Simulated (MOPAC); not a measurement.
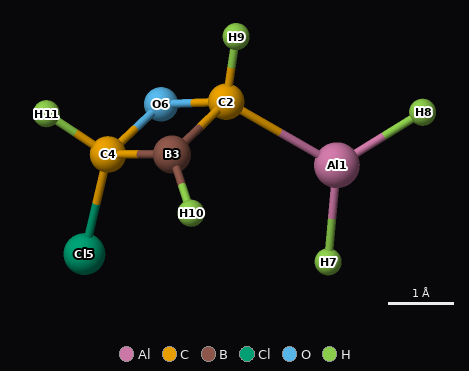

*The structure as given in the input (ball-and-stick view, seen at a tilt; atoms are numbered from 1 in the order of the input). Sticks mark near contacts.*

# Geometry relaxation, with input and output: C₂H₅AlBClO (part 1 of 3)

The run: geometry relaxation of C₂H₅AlBClO, SMILES [AlH2][CH]1BC(Cl)O1. Method and program: MNDOD, closed shell, in an applied electric field, COSMO solvent water (MOPAC 23.2.5).

The geometry: force field.

Log:
```
MOPAC v23.2.5
MNDOD CALCULATION RESULTS

 *  MNDOD      - The MNDOD Hamiltonian to be used
 *  FIELD      - AN EXTERNAL ELECTRIC FIELD IS TO BE USED
 *  MOZYME     - USE LOCALIZED M.O.s IN SOLVING THE SCF EQUATIONS
 *  EPS=78.4   - USE COSMO IMPLICIT SOLVATION MODEL
 *  PULAY      - PULAY'S METHOD TO BE USED IN SCF
 *  LBFGS      - USE THE LBFGS GEOMETRY OPTIMIZER
 *  THREADS=1  - MULTI-THREADING NOT USED
 *  CYCLES=    - DO A MAXIMUM OF 200 STEPS
 *  ITRY=      - DO A MAXIMUM OF    60 ITERATIONS FOR SCF
 *  DAMP=      - DAMP SCF OSCILLATIONS USING DAMP=  0.20
 *  AUX        - OUTPUT AUXILIARY INFORMATION
 *  PL         - MONITOR CONVERGENCE IN DENSITY MATRIX
MNDOD ITRY=60 LBFGS MOZYME CYCLES=200 FIELD=(0,0,0.3) DAMP=0.2 PL EPS=78.4 PULAY THREADS=1 AUX(PRECISION=6)
 C2H5AlBClO, MNDOD

   ATOM   CHEMICAL          X               Y               Z
  NUMBER   SYMBOL      (ANGSTROMS)     (ANGSTROMS)     (ANGSTROMS)

     1      Al          0.71900000  *  -1.89970000  *  -0.22730000  *
     2       C         -0.42870000  *  -0.23470000  *  -0.65590000  *
     3       B          0.36970000  *   1.12520000  *  -0.53010000  *
     4       C         -0.63500000  *   1.30840000  *   0.60700000  *
     5      Cl          0.00820000  *   1.36400000  *   2.22320000  *
     6       O         -1.30990000  *   0.07620000  *   0.38170000  *
     7       H          1.54190000  *  -1.90940000  *   1.11870000  *
     8       H          0.62220000  *  -3.12130000  *  -1.19110000  *
     9       H         -0.95850000  *  -0.28060000  *  -1.58360000  *
    10       H          1.55700000  *   1.37960000  *  -0.54800000  *
    11       H         -1.42060000  *   2.13520000  *   0.42600000  *

          CARTESIAN COORDINATES

    NO.       ATOM           X           Y           Z

     1        Al          0.7190     -1.8997     -0.2273
     2         C         -0.4287     -0.2347     -0.6559
     3         B          0.3697      1.1252     -0.5301
     4         C         -0.6350      1.3084      0.6070
     5        Cl          0.0082      1.3640      2.2232
     6         O         -1.3099      0.0762      0.3817
     7         H          1.5419     -1.9094      1.1187
     8         H          0.6222     -3.1213     -1.1911
     9         H         -0.9585     -0.2806     -1.5836
    10         H          1.5570      1.3796     -0.5480
    11         H         -1.4206      2.1352      0.4260

           Empirical Formula: C2 H5 O Al B Cl  =    11 atoms

      MOLECULAR POINT GROUP   :   C1

          NO CHARGES FOUND.

          COMPUTED CHARGE ON SYSTEM: +0

          Geometry optimization using L-BFGS

          THE ELECTRIC FIELD IS   0.00000   0.00000   0.30000 VOLTS/ANGSTROM

 PLS ESCF USING THE OLD LMOs:     4447.806497 KCAL/MOL

 ITER.      1 PLS= 0.923E+01           ENERGY    4163.77792 DELTAE 4163.7779210
 ITER.      2 PLS= 0.762E+01           ENERGY    3912.40762 DELTAE -251.3703035
 ITER.      3 PLS= 0.620E+01           ENERGY    3039.22308 DELTAE -873.1845335
 ITER.      4 PLS= 0.660E+01           ENERGY    3262.30009 DELTAE  223.0770086
 ITER.      5 PLS= 0.653E+01           ENERGY    3437.37872 DELTAE  175.0786226
 ITER.      6 PLS= 0.323E+01           ENERGY    3334.83420 DELTAE -102.5445166
 ITER.      7 PLS= 0.391E+01           ENERGY    3403.34328 DELTAE   68.5090816
 ITER.      8 PLS= 0.239E+01           ENERGY    3313.04672 DELTAE  -90.2965572
 ITER.      9 PLS= 0.205E+01           ENERGY    3121.20668 DELTAE -191.8400442
 ITER.     10 PLS= 0.287E+01           ENERGY    3120.10730 DELTAE   -1.0993760
 ITER.     11 PLS= 0.276E+01           ENERGY    3033.31763 DELTAE  -86.7896746
 ITER.     12 PLS= 0.203E+01           ENERGY    2835.30198 DELTAE -198.0156477
 ITER.     13 PLS= 0.254E+01           ENERGY    2697.68866 DELTAE -137.6133256
 ITER.     14 PLS= 0.253E+01           ENERGY    2568.36022 DELTAE -129.3284349
 ITER.     15 PLS= 0.207E+01           ENERGY    2444.64190 DELTAE -123.7183157
 ITER.     16 PLS= 0.206E+01           ENERGY    2390.18543 DELTAE  -54.4564699
 ITER.     17 PLS= 0.192E+01           ENERGY    2302.43313 DELTAE  -87.7523048
 ITER.     18 PLS= 0.216E+01           ENERGY    2177.45305 DELTAE -124.9800836
 ITER.     19 PLS= 0.268E+01           ENERGY    2142.14547 DELTAE  -35.3075777
 ITER.     20 PLS= 0.190E+01           ENERGY    2056.86197 DELTAE  -85.2834950
 ITER.     21 PLS= 0.176E+01           ENERGY    1964.14279 DELTAE  -92.7191791
 ITER.     22 PLS= 0.178E+01           ENERGY    1870.42145 DELTAE  -93.7213447
 ITER.     23 PLS= 0.147E+01           ENERGY    1775.00635 DELTAE  -95.4151042
 ITER.     24 PLS= 0.135E+01           ENERGY    1679.21921 DELTAE  -95.7871346
 ITER.     25 PLS= 0.136E+01           ENERGY    1594.54539 DELTAE  -84.6738186
 ITER.     26 PLS= 0.112E+01           ENERGY    1509.88858 DELTAE  -84.6568144
 ITER.     27 PLS= 0.106E+01           ENERGY    1429.01819 DELTAE  -80.8703871
 ITER.     28 PLS= 0.111E+01           ENERGY    1338.32493 DELTAE  -90.6932577
 ITER.     29 PLS= 0.945E+00           ENERGY    1250.15663 DELTAE  -88.1683019
 ITER.     30 PLS= 0.910E+00           ENERGY    1166.08843 DELTAE  -84.0682039
 ITER.     31 PLS= 0.956E+00           ENERGY    1070.23174 DELTAE  -95.8566903
 ITER.     32 PLS= 0.826E+00           ENERGY     977.95687 DELTAE  -92.2748708
 ITER.     33 PLS= 0.796E+00           ENERGY     889.34965 DELTAE  -88.6072179
 ITER.     34 PLS= 0.841E+00           ENERGY     788.73297 DELTAE -100.6166791
 ITER.     35 PLS= 0.733E+00           ENERGY     691.67042 DELTAE  -97.0625519
 ITER.     36 PLS= 0.712E+00           ENERGY     598.67707 DELTAE  -92.9933504
 ITER.     37 PLS= 0.756E+00           ENERGY     508.50217 DELTAE  -90.1748922
 ITER.     38 PLS= 0.658E+00           ENERGY     427.66981 DELTAE  -80.8323621
 ITER.     39 PLS= 0.643E+00           ENERGY     350.50526 DELTAE  -77.1645533
 ITER.     40 PLS= 0.703E+00           ENERGY     265.97562 DELTAE  -84.5296387
 ITER.     41 PLS= 0.602E+00           ENERGY     197.96777 DELTAE  -68.0078503
 ITER.     42 PLS= 0.565E+00           ENERGY     146.11904 DELTAE  -51.8487342
 ITER.     43 PLS= 0.596E+00           ENERGY     106.21989 DELTAE  -39.8991501
 ITER.     44 PLS= 0.486E+00           ENERGY      76.08712 DELTAE  -30.1327648
 ITER.     45 PLS= 0.455E+00           ENERGY      62.98535 DELTAE  -13.1017737
 ITER.     46 PLS= 0.474E+00           ENERGY      49.44182 DELTAE  -13.5435280
 ITER.     47 PLS= 0.395E+00           ENERGY      35.99434 DELTAE  -13.4474839
 ITER.     48 PLS= 0.373E+00           ENERGY      22.92521 DELTAE  -13.0691262
 ITER.     49 PLS= 0.431E+00           ENERGY      13.23238 DELTAE   -9.6928305
 ITER.     50 PLS= 0.322E+00           ENERGY      12.81521 DELTAE   -0.4171722
 ITER.     51 PLS= 0.288E+00           ENERGY       7.87864 DELTAE   -4.9365678
 ITER.     52 PLS= 0.461E+00           ENERGY      11.65209 DELTAE    3.7734501
 ITER.     53 PLS= 0.231E+00           ENERGY      11.40071 DELTAE   -0.2513774
 ITER.     54 PLS= 0.210E+00           ENERGY       7.98406 DELTAE   -3.4166547
 ITER.     55 PLS= 0.360E+00           ENERGY      10.74604 DELTAE    2.7619863
 ITER.     56 PLS= 0.167E+00           ENERGY      10.60147 DELTAE   -0.1445757
 ITER.     57 PLS= 0.154E+00           ENERGY      10.47409 DELTAE   -0.1273788
 ITER.     58 PLS= 0.141E+00           ENERGY      10.36060 DELTAE   -0.1134876
 ITER.     59 PLS= 0.131E+00           ENERGY      10.26157 DELTAE   -0.0990268
 ITER.     60 PLS= 0.121E+00           ENERGY      10.17736 DELTAE   -0.0842161
 ITER.     61 PLS= 0.112E+00           ENERGY      10.08458 DELTAE   -0.0927750
 CYCLE:     1 TIME:   0.156 TIME LEFT:  2.00D  GRAD.:   211.183 HEAT:  10.08458
 ITER.      1 PLS= 0.105E+00           ENERGY       9.70052 DELTAE   -0.3840592
 ITER.      2 PLS= 0.105E+00           ENERGY       9.52010 DELTAE   -0.1804286
 ITER.      3 PLS= 0.927E-01           ENERGY       9.31586 DELTAE   -0.2042381
 ITER.      4 PLS= 0.106E+00           ENERGY       9.41475 DELTAE    0.0988912
 ITER.      5 PLS= 0.783E-01           ENERGY       9.38040 DELTAE   -0.0343532
 ITER.      6 PLS= 0.727E-01           ENERGY       9.34646 DELTAE   -0.0339320
 ITER.      7 PLS= 0.677E-01           ENERGY       9.31791 DELTAE   -0.0285526
 ITER.      8 PLS= 0.631E-01           ENERGY       9.29289 DELTAE   -0.0250215
 CYCLE:     2 TIME:   0.023 TIME LEFT:  2.00D  GRAD.:   208.268 HEAT:  9.292889
 ITER.      1 PLS= 0.587E-01           ENERGY      27.61012 DELTAE   18.3172306
 ITER.      2 PLS= 0.772E+00           ENERGY      21.63220 DELTAE   -5.9779219
 ITER.      3 PLS= 0.650E+00           ENERGY      -5.63905 DELTAE  -27.2712503
 ITER.      4 PLS= 0.765E+00           ENERGY      13.66046 DELTAE   19.2995129
 ITER.      5 PLS= 0.448E+00           ENERGY      11.67730 DELTAE   -1.9831634
 ITER.      6 PLS= 0.391E+00           ENERGY      -5.18038 DELTAE  -16.8576821
 ITER.      7 PLS= 0.539E+00           ENERGY       8.42209 DELTAE   13.6024777
 ITER.      8 PLS= 0.278E+00           ENERGY       7.60619 DELTAE   -0.8158993
 ITER.      9 PLS= 0.248E+00           ENERGY       6.94594 DELTAE   -0.6602513
 ITER.     10 PLS= 0.221E+00           ENERGY       6.40550 DELTAE   -0.5404445
 ITER.     11 PLS= 0.203E+00           ENERGY       5.95942 DELTAE   -0.4460751
 ITER.     12 PLS= 0.189E+00           ENERGY       5.58753 DELTAE   -0.3718886
 ITER.     13 PLS= 0.175E+00           ENERGY       5.27511 DELTAE   -0.3124288
 ITER.     14 PLS= 0.163E+00           ENERGY       5.01094 DELTAE   -0.2641681
 ITER.     15 PLS= 0.151E+00           ENERGY       4.78630 DELTAE   -0.2246392
 CYCLE:     3 TIME:   0.047 TIME LEFT:  2.00D  GRAD.:   298.407 HEAT:  4.786298
 ITER.      1 PLS= 0.141E+00           ENERGY      25.79577 DELTAE   21.0094713
 ITER.      2 PLS= 0.660E+00           ENERGY      20.98346 DELTAE   -4.8123122
 ITER.      3 PLS= 0.535E+00           ENERGY       3.31462 DELTAE  -17.6688325
 ITER.      4 PLS= 0.564E+00           ENERGY      15.12245 DELTAE   11.8078263
 ITER.      5 PLS= 0.351E+00           ENERGY      13.73906 DELTAE   -1.3833907
 ITER.      6 PLS= 0.301E+00           ENERGY       4.40467 DELTAE   -9.3343921
 ITER.      7 PLS= 0.378E+00           ENERGY      11.71463 DELTAE    7.3099649
 ITER.      8 PLS= 0.207E+00           ENERGY      11.21433 DELTAE   -0.5003065
 ITER.      9 PLS= 0.178E+00           ENERGY       6.71724 DELTAE   -4.4970845
 ITER.     10 PLS= 0.264E+00           ENERGY      10.39530 DELTAE    3.6780607
 ITER.     11 PLS= 0.131E+00           ENERGY      10.17907 DELTAE   -0.2162364
 ITER.     12 PLS= 0.120E+00           ENERGY      10.00087 DELTAE   -0.1781950
 ITER.     13 PLS= 0.110E+00           ENERGY       9.87098 DELTAE   -0.1298908
 ITER.     14 PLS= 0.102E+00           ENERGY       9.75853 DELTAE   -0.1124553
 CYCLE:     4 TIME:   0.039 TIME LEFT:  2.00D  GRAD.:   235.495 HEAT:  9.758525
 ITER.      1 PLS= 0.940E-01           ENERGY      34.43552 DELTAE   24.6769934
 ITER.      2 PLS= 0.771E+00           ENERGY      28.20845 DELTAE   -6.2270653
 ITER.      3 PLS= 0.643E+00           ENERGY       0.00256 DELTAE  -28.2058918
 ITER.      4 PLS= 0.762E+00           ENERGY      19.99087 DELTAE   19.9883077
 ITER.      5 PLS= 0.429E+00           ENERGY      18.01401 DELTAE   -1.9768605
 ITER.      6 PLS= 0.369E+00           ENERGY       3.30041 DELTAE  -14.7135941
 ITER.      7 PLS= 0.483E+00           ENERGY      14.95216 DELTAE   11.6517422
 ITER.      8 PLS= 0.261E+00           ENERGY      14.19961 DELTAE   -0.7525455
 ITER.      9 PLS= 0.232E+00           ENERGY      13.60127 DELTAE   -0.5983363
 ITER.     10 PLS= 0.207E+00           ENERGY      13.11982 DELTAE   -0.4814581
 CYCLE:     5 TIME:   0.031 TIME LEFT:  2.00D  GRAD.:   376.332 HEAT:  13.11982
 ITER.      1 PLS= 0.187E+00           ENERGY      -7.53705 DELTAE  -20.6568670
 ITER.      2 PLS= 0.317E+00           ENERGY      -8.73618 DELTAE   -1.1991268
 ITER.      3 PLS= 0.241E+00           ENERGY     -11.59161 DELTAE   -2.8554376
 ITER.      4 PLS= 0.232E+00           ENERGY      -9.92547 DELTAE    1.6661427
 ITER.      5 PLS= 0.138E+00           ENERGY     -10.18555 DELTAE   -0.2600830
 ITER.      6 PLS= 0.118E+00           ENERGY     -11.25840 DELTAE   -1.0728430
 ITER.      7 PLS= 0.129E+00           ENERGY     -10.52850 DELTAE    0.7298946
 ITER.      8 PLS= 0.833E-01           ENERGY     -10.60677 DELTAE   -0.0782678
 CYCLE:     6 TIME:   0.031 TIME LEFT:  2.00D  GRAD.:    76.679 HEAT: -10.60677
 ITER.      1 PLS= 0.717E-01           ENERGY     -12.69980 DELTAE   -2.0930309
 ITER.      2 PLS= 0.917E-01           ENERGY     -12.70471 DELTAE   -0.0049041
 ITER.      3 PLS= 0.731E-01           ENERGY     -12.75838 DELTAE   -0.0536755
 ITER.      4 PLS= 0.594E-01           ENERGY     -12.79788 DELTAE   -0.0394986
 CYCLE:     7 TIME:   0.016 TIME LEFT:  2.00D  GRAD.:    52.033 HEAT: -12.79788
 ITER.      1 PLS= 0.485E-01           ENERGY     -15.13143 DELTAE   -2.3335510
 ITER.      2 PLS= 0.186E+00           ENERGY     -15.37297 DELTAE   -0.2415394
 ITER.      3 PLS= 0.160E+00           ENERGY     -16.68231 DELTAE   -1.3093389
 ITER.      4 PLS= 0.175E+00           ENERGY     -15.81399 DELTAE    0.8683163
 ITER.      5 PLS= 0.115E+00           ENERGY     -15.93367 DELTAE   -0.1196742
 ITER.      6 PLS= 0.101E+00           ENERGY     -16.86886 DELTAE   -0.9351945
 ITER.      7 PLS= 0.130E+00           ENERGY     -16.13281 DELTAE    0.7360515
 ITER.      8 PLS= 0.722E-01           ENERGY     -16.18536 DELTAE   -0.0525496
 ITER.      9 PLS= 0.635E-01           ENERGY     -16.22806 DELTAE   -0.0426964
 ITER.     10 PLS= 0.560E-01           ENERGY     -16.26300 DELTAE   -0.0349426
 ITER.     11 PLS= 0.495E-01           ENERGY     -16.29184 DELTAE   -0.0288425
 CYCLE:     8 TIME:   0.039 TIME LEFT:  2.00D  GRAD.:    30.770 HEAT: -16.29184
 ITER.      1 PLS= 0.438E-01           ENERGY     -16.24430 DELTAE    0.0475405
 ITER.      2 PLS= 0.234E+00           ENERGY     -16.43098 DELTAE   -0.1866746
 ITER.      3 PLS= 0.192E+00           ENERGY     -17.83030 DELTAE   -1.3993221
 ITER.      4 PLS= 0.209E+00           ENERGY     -16.79171 DELTAE    1.0385861
 ITER.      5 PLS= 0.123E+00           ENERGY     -16.88155 DELTAE   -0.0898339
 ITER.      6 PLS= 0.105E+00           ENERGY     -16.95096 DELTAE   -0.0694154
 ITER.      7 PLS= 0.892E-01           ENERGY     -17.00548 DELTAE   -0.0545201
 ITER.      8 PLS= 0.767E-01           ENERGY     -17.04889 DELTAE   -0.0434067
 ITER.      9 PLS= 0.665E-01           ENERGY     -17.08386 DELTAE   -0.0349749
 CYCLE:     9 TIME:   0.039 TIME LEFT:  2.00D  GRAD.:    57.376 HEAT: -17.08386
 ITER.      1 PLS= 0.580E-01           ENERGY     -17.74104 DELTAE   -0.6571784
 ITER.      2 PLS= 0.639E-01           ENERGY     -17.70996 DELTAE    0.0310819
 ITER.      3 PLS= 0.508E-01           ENERGY     -17.73654 DELTAE   -0.0265802
 ITER.      4 PLS= 0.413E-01           ENERGY     -17.75625 DELTAE   -0.0197141
 CYCLE:    10 TIME:   0.016 TIME LEFT:  2.00D  GRAD.:    18.506 HEAT: -17.75625
 ITER.      1 PLS= 0.339E-01           ENERGY     -18.16315 DELTAE   -0.4068995
 ITER.      2 PLS= 0.495E-01           ENERGY     -18.13472 DELTAE    0.0284350
 ITER.      3 PLS= 0.433E-01           ENERGY     -18.16369 DELTAE   -0.0289705
 ITER.      4 PLS= 0.395E-01           ENERGY     -18.18621 DELTAE   -0.0225247
 CYCLE:    11 TIME:   0.023 TIME LEFT:  2.00D  GRAD.:    13.344 HEAT: -18.18621
 ITER.      1 PLS= 0.360E-01           ENERGY     -18.42436 DELTAE   -0.2381503
 ITER.      2 PLS= 0.720E-01           ENERGY     -18.43245 DELTAE   -0.0080835
 ITER.      3 PLS= 0.617E-01           ENERGY     -18.49263 DELTAE   -0.0601835
 ITER.      4 PLS= 0.525E-01           ENERGY     -18.53923 DELTAE   -0.0465955
 ITER.      5 PLS= 0.475E-01           ENERGY     -18.57603 DELTAE   -0.0368064
 ITER.      6 PLS= 0.434E-01           ENERGY     -18.60560 DELTAE   -0.0295629
 ITER.      7 PLS= 0.398E-01           ENERGY     -18.62965 DELTAE   -0.0240530
 ITER.      8 PLS= 0.365E-01           ENERGY     -18.64943 DELTAE   -0.0197780
 CYCLE:    12 TIME:   0.031 TIME LEFT:  2.00D  GRAD.:    14.939 HEAT: -18.64943
 ITER.      1 PLS= 0.336E-01           ENERGY     -18.52820 DELTAE    0.1212256
 ITER.      2 PLS= 0.992E-01           ENERGY     -18.61217 DELTAE   -0.0839733
 ITER.      3 PLS= 0.829E-01           ENERGY     -18.73181 DELTAE   -0.1196407
 ITER.      4 PLS= 0.707E-01           ENERGY     -18.82305 DELTAE   -0.0912316
 ITER.      5 PLS= 0.624E-01           ENERGY     -18.89433 DELTAE   -0.0712877
 ITER.      6 PLS= 0.567E-01           ENERGY     -18.95116 DELTAE   -0.0568231
 ITER.      7 PLS= 0.531E-01           ENERGY     -18.99716 DELTAE   -0.0459981
 ITER.      8 PLS= 0.499E-01           ENERGY     -19.03484 DELTAE   -0.0376855
 ITER.      9 PLS= 0.469E-01           ENERGY     -19.06604 DELTAE   -0.0311987
 ITER.     10 PLS= 0.439E-01           ENERGY     -19.09208 DELTAE   -0.0260367
 ITER.     11 PLS= 0.410E-01           ENERGY     -19.11395 DELTAE   -0.0218788
 CYCLE:    13 TIME:   0.039 TIME LEFT:  2.00D  GRAD.:    26.682 HEAT: -19.11395
 ITER.      1 PLS= 0.383E-01           ENERGY     -19.32993 DELTAE   -0.2159716
 ITER.      2 PLS= 0.520E-01           ENERGY     -19.27305 DELTAE    0.0568737
 ITER.      3 PLS= 0.412E-01           ENERGY     -19.28761 DELTAE   -0.0145578
 ITER.      4 PLS= 0.339E-01           ENERGY     -19.29882 DELTAE   -0.0112121
 ITER.      5 PLS= 0.303E-01           ENERGY     -19.30768 DELTAE   -0.0088624
```

The MOPAC run behind this (11 atoms in its input) took 1.5 s (wall time) on one thread of Arm Neoverse N1. The host was shared, so the time is rough.
